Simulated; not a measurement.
**C₂H₅CaF (SMILES C[CH2][Ca][F]): density, localisation and related maps**

The calculation's input:

```
crystal:
  periodic: [false, false, false]
  atoms:
    - {symbol: C, position_ang: [-2.237835, -0.191174, -0.369581]}
    - {symbol: C, position_ang: [-2.360060, -1.347356, -1.376881]}
    - {symbol: Ca, position_ang: [-1.335983, 1.848876, -1.333245]}
    - {symbol: F, position_ang: [-0.742509, 2.257717, -3.162580]}
    - {symbol: H, position_ang: [-1.611293, -0.515452, 0.487831]}
    - {symbol: H, position_ang: [-3.232109, 0.009239, 0.082246]}
    - {symbol: H, position_ang: [-1.383385, -1.617317, -1.818612]}
    - {symbol: H, position_ang: [-3.016521, -1.088369, -2.227710]}
    - {symbol: H, position_ang: [-2.771298, -2.281884, -0.943583]}
basis:
  gaussian:
    orbitals: def2-TZVPD
hamiltonian:
  xc: pbe0
output: {forces: true, orbitals: {seedname: orbitals}}
```

Launched as:

```sh
dft run input.yaml --threads 2 --pin off --max-ram 4350MiB --events-out events.jsonl --progress --plain --runs-dir runs
```

Geometry: B3LYP-D3(BJ)/def2-SVP.

Theory: isolated molecule in a Gaussian basis; Kohn-Sham density functional theory, functional PBE0.

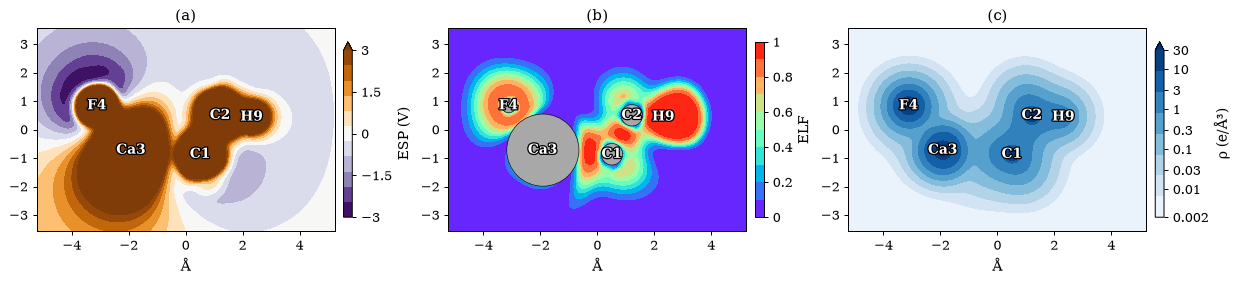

Figure 1. (a) electrostatic potential; (b) ELF; (c) total electron density on the plane of atoms C1, C2 and H9. Grey discs cover the atomic cores in the ELF map.

What do the fields say about this system?

Answer.
- Atoms in the plane: C, Ca, F and H.
- C–C (1.54 Å): ρ is about 1.6 e/Å³ halfway; the ELF peaks at about 0.95 between the atoms; localised, covalent bonding.
- Ca–F (1.97 Å): ρ at the midpoint is about 0.62 e/Å³; the ELF peaks at about 0.85 in the valence shell of F, 0.5 Å from its nucleus, and drops to about 0.10 between the two atoms: a closed-shell, largely ionic contact.
- C–Ca (2.43 Å): ρ is about 0.36 e/Å³ halfway; the ELF peaks at about 0.95 in the valence shell of C, 0.8 Å from its nucleus, and is about 0.30 at the midpoint.
- C–H (1.11 Å): ρ is about 1.9 e/Å³ halfway; the ELF climbs to about 1 towards the hydrogen, as it does in any bond to H (a covalent bond by its length).
- In this plane, outside the dense part of the molecule, the potential is most negative (−2.8 V) near F4.

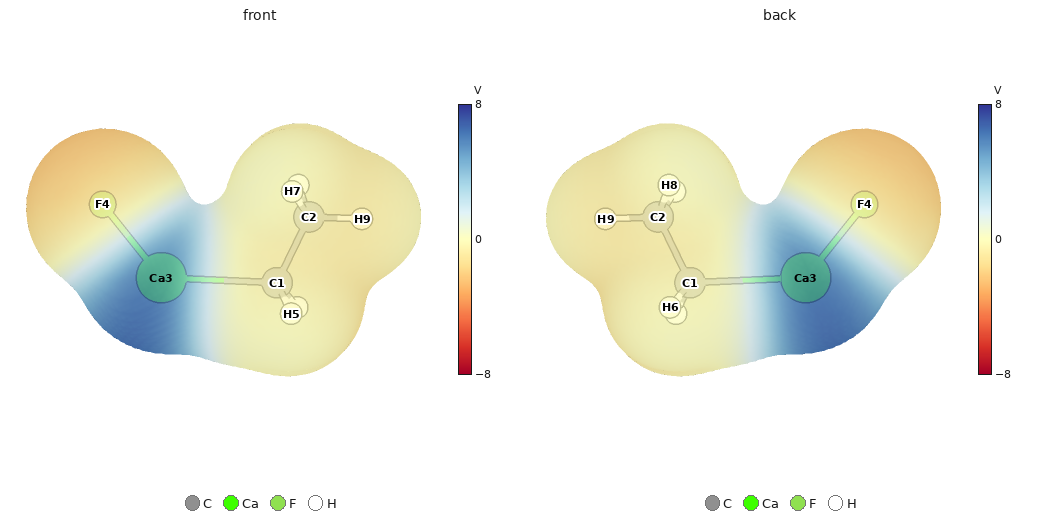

Figure 2. The electrostatic potential painted on the density surface at 0.002 e/bohr³, seen from the front and from behind; the colour scale runs from red (negative) to blue (positive).

Describe the electrostatic potential map.

Answer. The most negative region (about −2.3 V, or −53 kcal/mol for a unit charge) lies over F4, the most positive (about +6.6 V, or +152 kcal/mol for a unit charge) over Ca3.

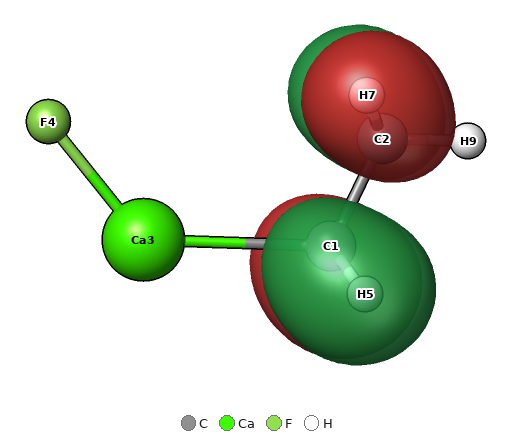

Figure 3. The HOMO−1 at ±0.1 Å⁻³ᐟ² (green and red are the two phases), seen across its widest extent.

Describe this orbital and give its energy.

Answer. Its weight (Hirshfeld) is mainly on C1 (about 30 %), C2 (about 20 %), H6 (about 15 %), H5 (about 15 %), H7 (about 10 %) and H8 (about 10 %). Its energy is −8.50 eV.

Run time: the run behind this (9 atoms in its input) took 4.5 s of wall time on 2 threads of Arm Neoverse V2. The host was shared, so the time is rough. The program was a development build.
